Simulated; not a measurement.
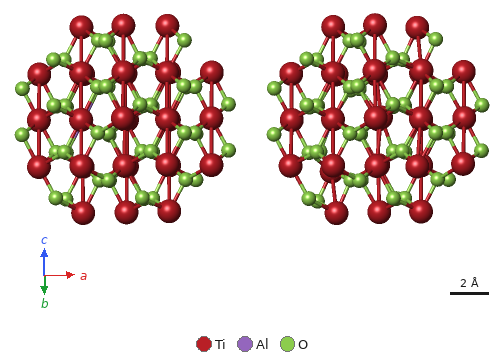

Two geometries of a defect cell of composition Ti$_{23}$AlO$_{47}$, drawn at one scale. One is the start of a relaxation, the other its converged end. The picture is a ball-and-stick view of the atoms within 5.8 Å of the atom that moves most (axes of the cell of the calculation (origin shifted)), seen from a free direction.

Computed with DFT, PBEsol, PAW, plane waves. Settings: plane-wave cutoff 420 eV; k-point mesh 1 × 1 × 1; mesh shifted by (0.25, 0.25, 0.25); collinear spin; atoms relaxed in a fixed cell; force threshold 0.03 eV/Å; at most 80 steps.

Which geometry has the lower energy?

The right one is the relaxed one. The atoms of the start lie slightly off their symmetric places, so part of the fall in energy undoes that. The atom that moves furthest is a Ti atom (0.30 Å along [1 −1 0]). Largest moves by element: Ti 0.30 Å, Al 0.25 Å, O 0.14 Å. The lattice vectors keep their values. Near-neighbour distances that change, for instance: O–Ti 1.976 → 1.767 Å, O–Ti 1.933 → 1.757 Å, Al–Ti 2.896 → 2.751 Å, Al–O 1.958 → 1.819 Å. Bond angles that change, for instance: O–Ti–O 178.6° → 157.8°, Ti–Ti–O 140.1° → 159.9°, O–Ti–O 178.6° → 160.5°. After 6 geometry steps the energy has fallen by 2.012 eV per cell of the calculation. Largest force component: 1.6 eV/Å at the start, 0.014 eV/Å at the end.

Timing: the PBEsol relaxation behind this (71 atoms in its input) took 12 s of wall time on one NVIDIA GB200 GPU, with 8 threads of Arm Neoverse V2. Command: `dft run in.yaml --threads 8 --pin off --max-ram 118750MiB --runs-dir r --events-out ev --progress --plain --backend cuda --devices 0, --max-vram 170GiB`. The host was shared, so the time is rough. The program was a development build.
